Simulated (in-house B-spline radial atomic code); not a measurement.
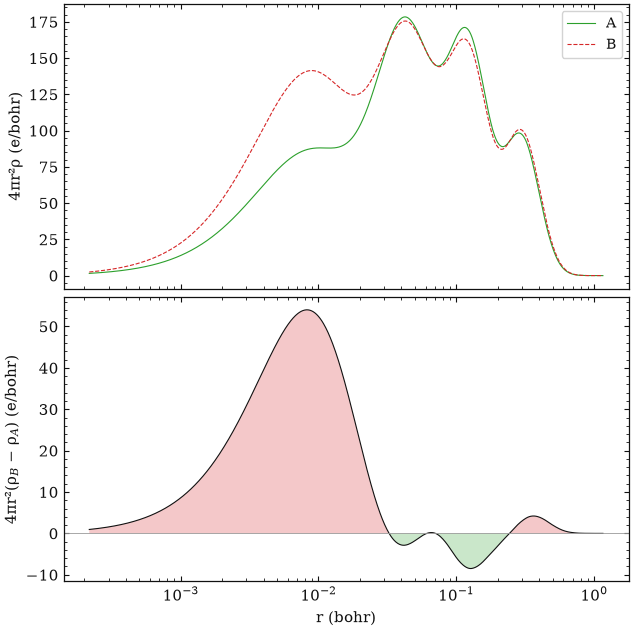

Two charge states of uranium were computed: U⁴²⁺ in 1s1 2s2 2p6 3s2 3p6 3d10 4s2 4p6 4d9 4f6 (4d3/2: 3, 4d5/2: 6, 4f5/2: 2.5714, 4f7/2: 3.4286); U⁴¹⁺ in [Ne] 3s1 3p6 3d10 4s2 4p6 4d10 4f6 (open shells shared over both j by 2j + 1). Computed with an in-house B-spline radial code: Dirac-Hartree-Fock, average of configuration, Fermi nucleus, basis-set limit.

The plot shows both radial densities and the radial density of run B less that of run A; on the logarithmic r axis, areas aren't charges.

**Which run is A and which is B? Where does the charge move?**

A is U⁴²⁺ in 1s1 2s2 2p6 3s2 3p6 3d10 4s2 4p6 4d9 4f6 (4d3/2: 3, 4d5/2: 6, 4f5/2: 2.5714, 4f7/2: 3.4286); B is U⁴¹⁺ in [Ne] 3s1 3p6 3d10 4s2 4p6 4d10 4f6 (open shells shared over both j by 2j + 1). B holds 1.8 electrons more than A where the difference is positive (most at r = 0.0082 bohr) and 0.84 electrons fewer where it is negative (most at r = 0.13 bohr), a net change of +1. The energy of B less that of A is −113.1 keV.

Time and hardware: two timed runs behind this needed 0.72 s of wall time each, on one thread (processor not recorded).
